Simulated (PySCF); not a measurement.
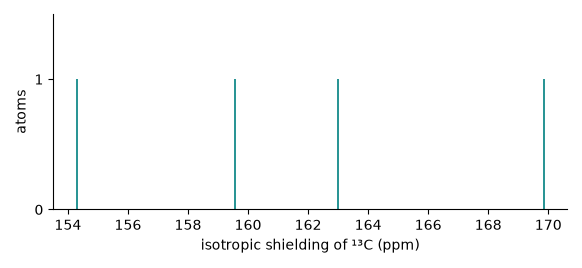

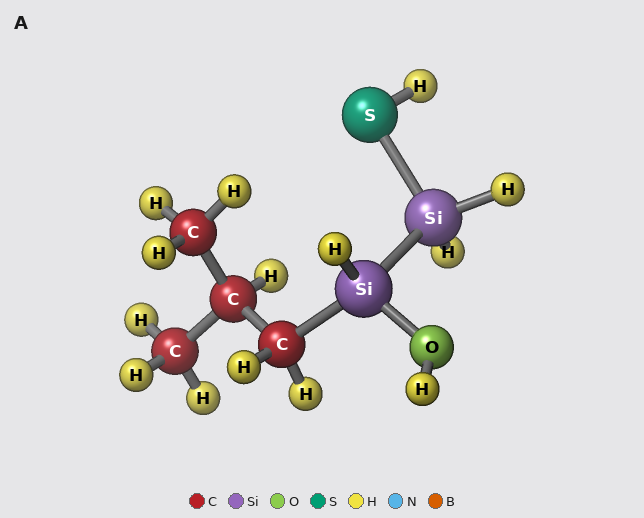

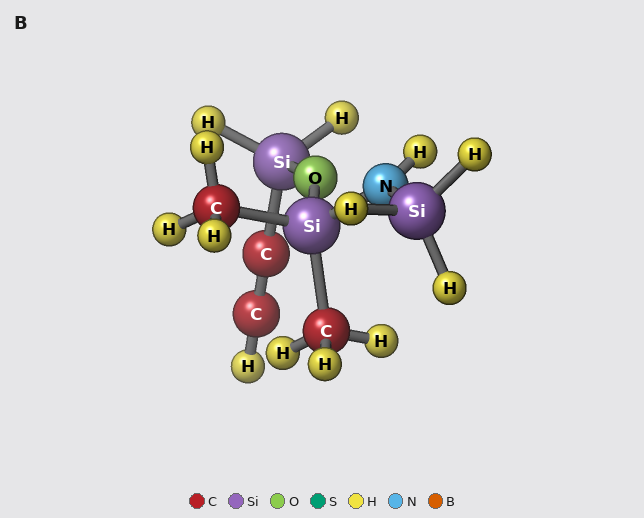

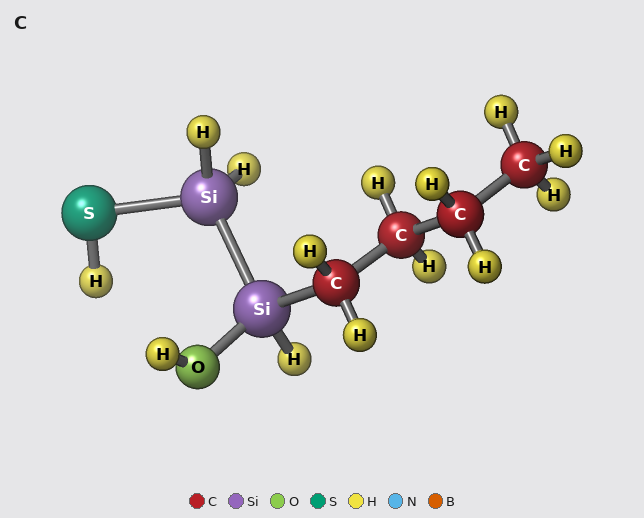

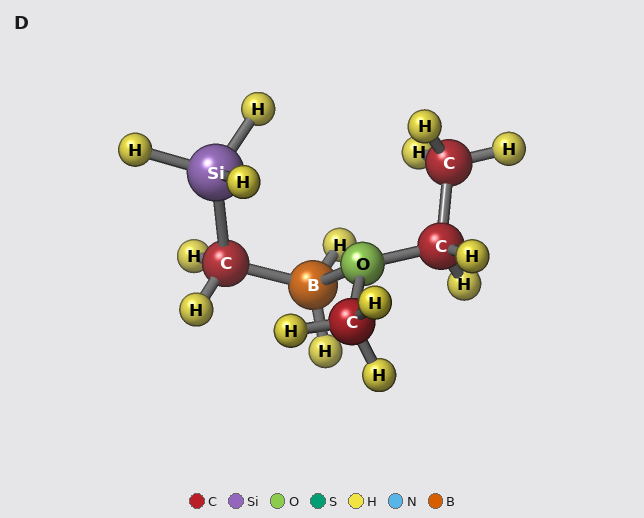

The sticks are computed shieldings of one of the molecules, for one fixed geometry (GFN2-xTB) with near-equal lines merged to their mean. Low shielding means a high chemical shift. Method: GIAO PBE0/pcSseg-1 NMR shielding, non-relativistic, gas phase (PySCF 2.14.0).

Match the spectrum to a structure.

C, `CCCC[Si@@H](O)[SiH2]S`. Its 4 C atoms give lines at 154.3, 159.6, 163.0, 169.8 ppm.

The geometry is semi-empirical. Around B, Si such bond lengths and angles can be off by a tenth of an ångström or more and by several degrees, and values that hang on the shape move with them.

Timing: 4 timed runs behind this (PBE0/pcSseg-1 NMR shielding; inputs of 22 atoms) took 70 s to 2.2 min of wall time each, on one thread of Arm Neoverse N1. The hosts were shared, so the times are rough.
